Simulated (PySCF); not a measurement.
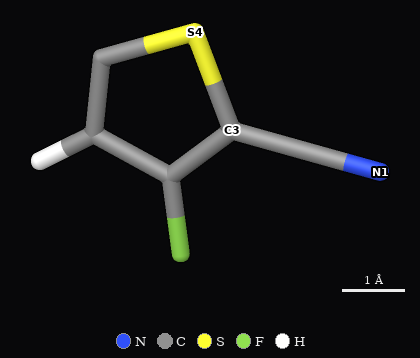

The input geometry (stick view, seen at a tilt; atoms are numbered from 1 in the order of the input).

# Run report: C5HFNS, EPR calculation

- system: C5HFNS, multiplicity 2, SMILES N#Cc1s[c]cc1F
- method: UKS B3LYP, pcH-1 on C F H N S, non-relativistic, mean-field spin-orbit, GIAO (PySCF 2.14.0)

It belongs to a series of runs on one base structure; here: H removed from aryl C.

## Input
```
{"job": {"kind": "epr", "basis": "pcH-1"}, "charge": 0, "multiplicity": 2}
N      3.191885     0.431883    -0.086385
C      2.046471     0.408502    -0.016012
C      0.655761     0.381017     0.068917
S     -0.254897     1.801843     0.559127
C     -1.683330     0.926727     0.389819
C     -1.575154    -0.354576    -0.004633
C     -0.202405    -0.663676    -0.190149
F      0.205068    -1.868778    -0.582671
H     -2.369837    -1.056949    -0.163193
```

The first line tells a small driver script what to run in PySCF; the rest is the geometry in Å.

Machine: 1 CPU thread, shared host.

Run as:
```bash
OMP_NUM_THREADS=1 python <driver script> task.json out
```

## Log
```
UKS, coarse grid
  cycle   1  E = -743.70824250  |g| = 4.64e-01
  cycle   2  E = -743.39883524  |g| = 9.48e-01
  cycle   3  E = -743.78627816  |g| = 1.67e-01
  cycle   4  E = -743.79611364  |g| = 7.08e-02
  cycle   5  E = -743.79801525  |g| = 1.88e-02
  cycle   6  E = -743.79816602  |g| = 9.17e-03
  cycle   7  E = -743.79822257  |g| = 3.25e-03
  cycle   8  E = -743.79823389  |g| = 1.97e-03
  cycle   9  E = -743.79824027  |g| = 9.16e-04
UKS, final grid
  cycle   1  E = -743.79818512  |g| = 1.10e-03
  cycle   2  E = -743.79818462  |g| = 1.85e-03
  cycle   3  E = -743.79818631  |g| = 3.19e-04
  cycle   4  E = -743.79818648  |g| = 2.46e-04
  cycle   5  E = -743.79818668  |g| = 1.18e-04
  cycle   6  E = -743.79818669  |g| = 3.51e-05
  cycle   7  E = -743.79818669  |g| = 1.76e-05
E = -743.79818669 Eh   <S^2> = 0.7606 (exact 0.7500)
g shifts (ppm)      1          2          3
  rmc          -176       -176       -176
  gc             31         19        -53
  oz_so       -3202       -299       2269
  total       -3347       -456       2039
hyperfine (MHz)  atom isotope    a_iso     a_fc   dipolar eigenvalues
    0   14N       0.15       0.14     -2.47     -0.36      2.83
    1   13C      10.48      10.49     -2.57      0.31      2.26
    2   13C      28.69      28.71    -12.60     -0.61     13.21
    3   33S      58.02      57.96     -5.24     -3.67      8.91
    4   13C     546.22     546.44    -76.53    -54.90    131.43
    5   13C      25.92      25.94    -16.41     -0.36     16.76
    6   13C      78.10      78.05     -4.74     -0.22      4.96
    7   19F      19.16      18.86    -29.47     -9.99     39.46
    8    1H      41.51      41.53     -6.49     -5.22     11.71
```

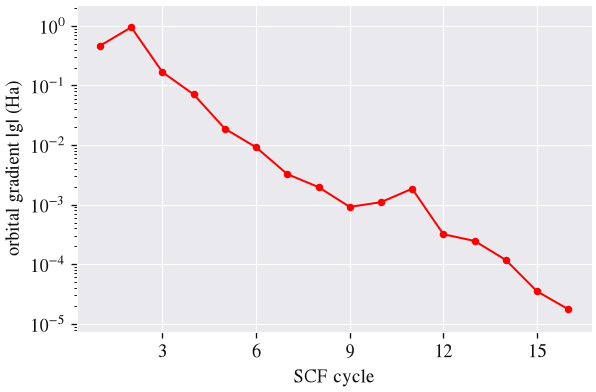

Convergence of the self-consistent field: orbital gradient |g| against the SCF cycle. All cycles printed in the log are drawn one after another.

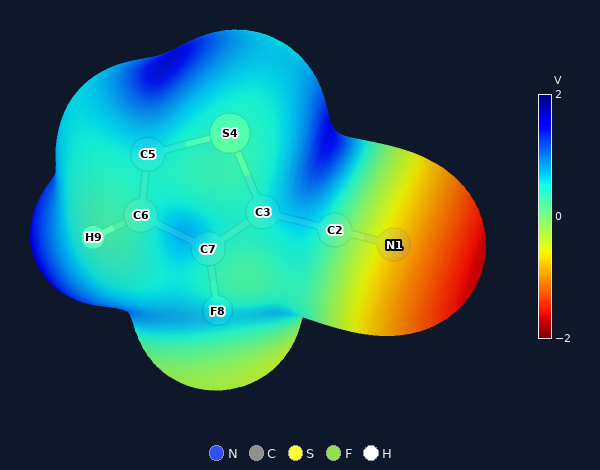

The molecular electrostatic potential painted on the density surface at 0.002 e/bohr³, seen at a tilt; red is negative and blue positive.

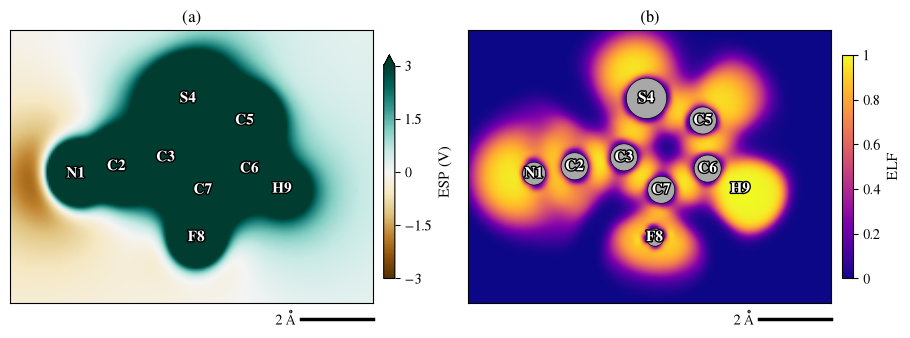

(a) molecular electrostatic potential; (b) electron localisation function on the molecular plane. Grey discs, where drawn, cover atomic cores. C–N (1.15 Å): the ELF peaks at about 0.85 between the atoms (a double or triple bond). C–C (1.35 Å): the ELF peaks at about 0.95 between the atoms; a double or triple bond. C–S (1.68 Å): the ELF peaks at about 0.90 between the atoms, which marks a shared electron pair. C–H (1.07 Å): the ELF climbs to about 1 towards the hydrogen, as it does in any bond to H (a covalent bond by its length).

## Summary

```csv
quantity,value
outcome,converged
total energy,−743.798187 hartree
⟨S²⟩,0.761
isotropic g,2.0017
wall time,41 s
peak memory,0.76 GiB
```

Hardware: one thread of Arm Neoverse V2. The machine was shared with other jobs.
